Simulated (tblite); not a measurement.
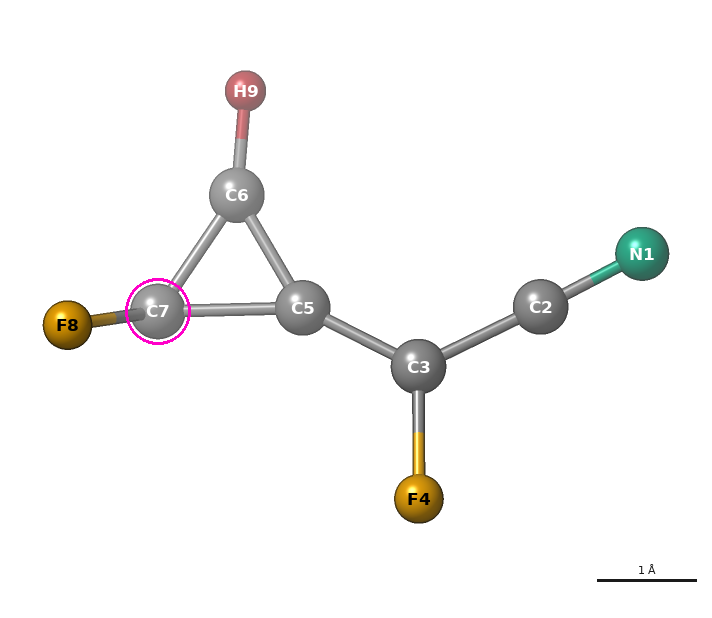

Orthographic view. Depth is shown by fading: the farther an atom, the more it takes the colour of the background. The species has charge −1 and is a spin doublet. The computed structure is the end point of a GFN2-xTB optimisation. A GFN2-xTB frequency run at this geometry shows a minimum.

> Name the neighbours of the circled atom.

The circled atom is C7; it is bonded to C5, C6, F8.

> Which two atoms are farthest apart in space?

N1 and F8, 5.90 Å.

> What is the shortest path along bonds from the circled atom to N1?

C7–C5–C3–C2–N1, 4 bonds; through space the two are 4.95 Å apart.

The GFN2-xTB harmonic vibrations run behind this (9 atoms in its input) took 0.17 s on one thread of Arm Neoverse V2, with a peak memory of 0.18 GiB. The host was shared with other jobs, which can slow a run.
